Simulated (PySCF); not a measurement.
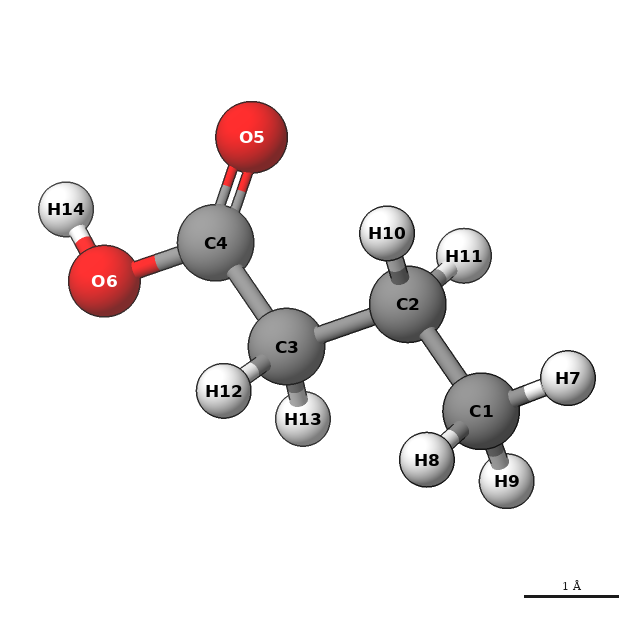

Orthographic view with a scale bar. The computed structure is the end point of a PBE0-D3(BJ)/def2-SVP optimisation. No frequency run is at hand to confirm it as a minimum.

Write Cartesian coordinates in Å in the frame of the picture: x to the right, y up, z towards the viewer, origin at the mean of the atomic positions.

```xyz
14
C4H8O2
C    1.57  -0.93   1.02
C    0.78   0.22   0.41
C   -0.52  -0.23  -0.23
C   -1.28   0.88  -0.90
O   -0.90   2.01  -1.03
O   -2.48   0.47  -1.35
H    2.50  -0.57   1.48
H    0.98  -1.45   1.79
H    1.84  -1.67   0.26
H    0.56   0.98   1.17
H    1.38   0.74  -0.35
H   -1.20  -0.71   0.50
H   -0.35  -1.01  -1.00
H   -2.89   1.24  -1.77
```

The PBE0-D3(BJ)/def2-SVP geometry optimisation behind this (14 atoms in its input) took 57 s of wall time on one thread (processor not recorded).
